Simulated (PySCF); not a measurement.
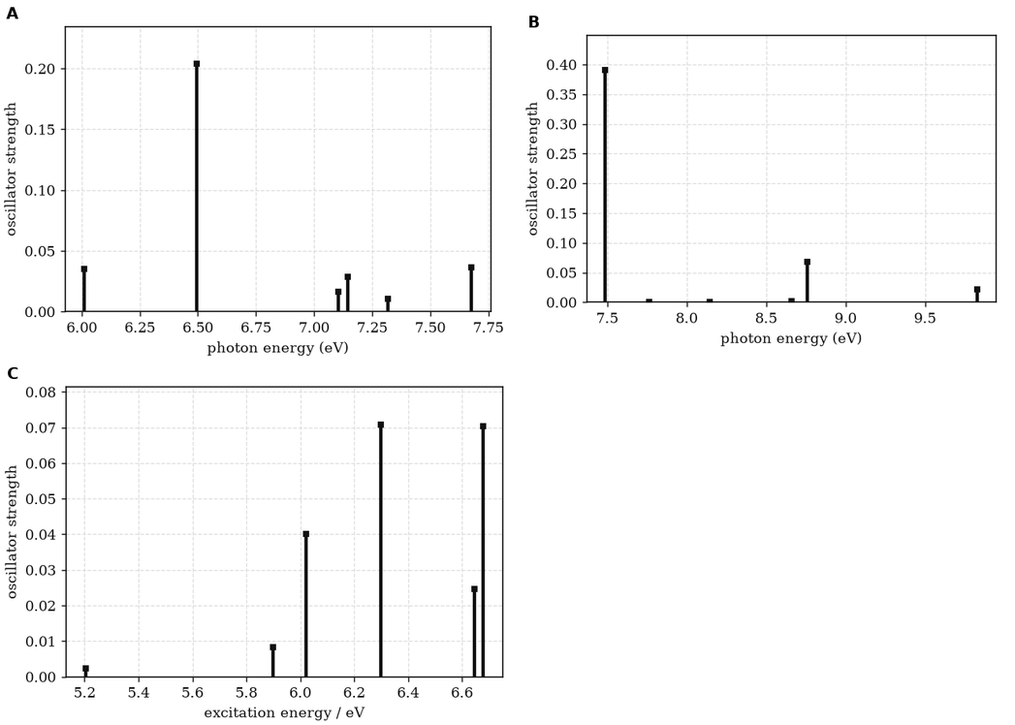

Vertical TDDFT excitations, CAM-B3LYP/def2-SVPD (IEF-PCM cyclohexane), PySCF 2.14.0, at a PBE0-D3(BJ)/def2-SVP geometry (no frequency check). Each panel shows the lowest singlet states that were computed.

> Pair each panel with its molecule.
1. C₅H₈O (3,4-dihydro-2h-pyran), SMILES C1=COCCC1
2. C₃H₈N⁺, SMILES C=[N+](C)C
3. C₂H₁₁O₂PSi₃, SMILES COC(=O)[SiH2]P([SiH3])[SiH3]

A: 1 (S1 at 6.01 eV, brightest at 6.50 eV)
B: 2 (S1 at 7.49 eV, brightest at 7.49 eV)
C: 3 (S1 at 5.20 eV, brightest at 6.30 eV)

Limits of at least one run: core orbitals are frozen in the response; one conformer of a flexible molecule; states above the negative HOMO energy depend on the basis.

Time and hardware: 3 timed runs behind this (TDDFT CAM-B3LYP/def2-SVPD; inputs of 12 to 19 atoms) took 12 to 61 s of wall time each, on one thread of Arm Neoverse V2 or Intel Xeon Platinum 8259CL. The hosts were shared, so the times are rough.
